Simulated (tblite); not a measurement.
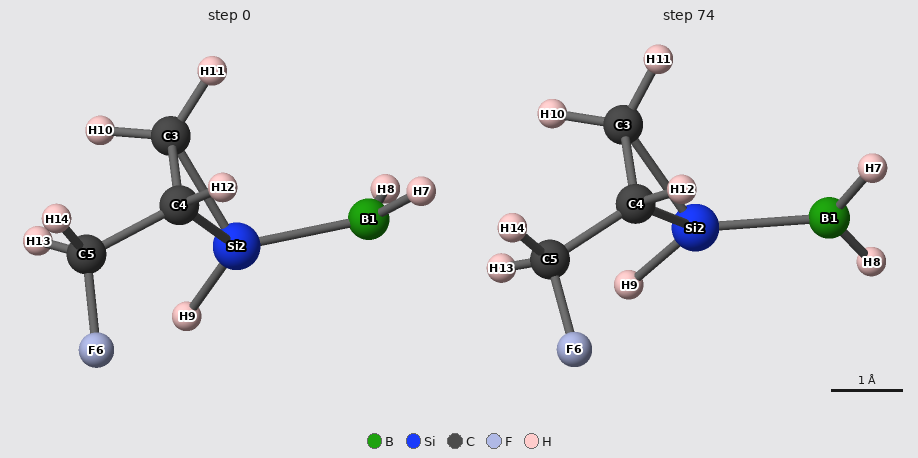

The structure of C$_{3}$H$_{8}$BFSi before (left) and after (right) a relaxation, at one scale.

The picture is a ball-and-stick view, seen at a tilt.

All numbers below come from tblite, GFN2-xTB geometry optimisation, gas phase. 

**Summarise the run.**

After 74 geometry steps the energy has fallen by 15.4 kcal/mol. H8 moves most after the best rigid fit: 1.14 Å. Largest moves by element: H 1.14 Å, Si 0.35 Å, F 0.35 Å, C 0.19 Å, B 0.03 Å. Near-neighbour distances that change, for instance: Si2–C4 1.853 → 1.935 Å, Si2–C3 1.868 → 1.922 Å, B1–Si2 1.943 → 1.902 Å, C3–H10 1.113 → 1.080 Å. Bond angles that change, for instance: C4–Si2–H9 119.1° → 106.5°, B1–Si2–H9 118.7° → 130.3°, C3–Si2–H9 116.8° → 106.1°. The run took 0.34 s on 1 thread of Arm Neoverse V2 (shared host).
